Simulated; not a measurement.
# Li interstitial in BN: how the atoms around it move

A Li interstitial in BN, a crystal with space group P6₃mc: neutral, in a supercell of 129 atoms whose total spin moment was set to 1 μB. The atoms were relaxed with r²SCAN.

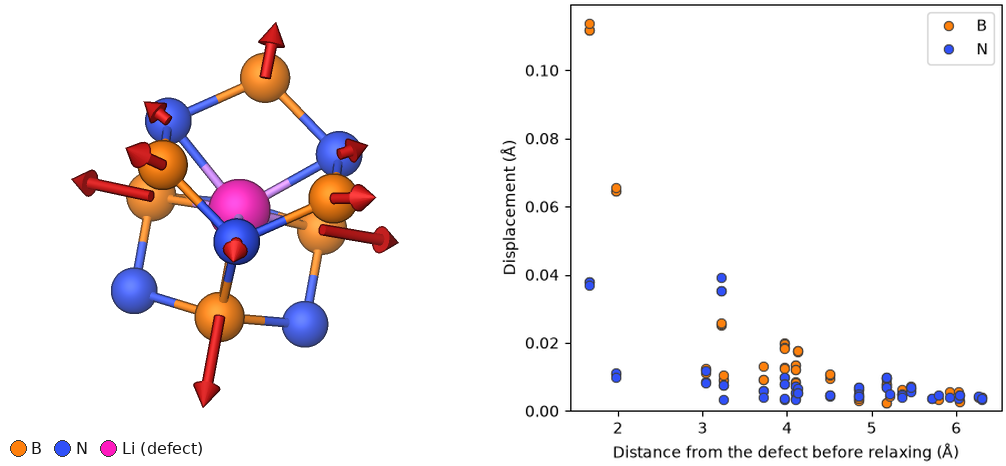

Left: the surroundings of the defect before relaxing, with arrows 13 times as long as the displacements. Right: how far each other atom moves.

The nearest neighbours of the Li atom are three B and three N. Their distance from it grows from 1.67 to 1.74 Å on average. They don't all do so alike: afterwards they lie between 1.71 and 1.77 Å away. The largest displacement of another atom is 0.11 Å; beyond 4.9 Å, half the shortest distance between a defect and its periodic image, no atom moves by more than 0.01 Å.

Cost of the run (relaxation of atoms, r2SCAN, spin-polarised, LiB64N64, 129 atoms, k-mesh 1×1×1, cutoff 500 eV): 4.3 min of wall time on 4 threads of Intel Xeon Platinum 8488C (Sapphire Rapids), shared host.
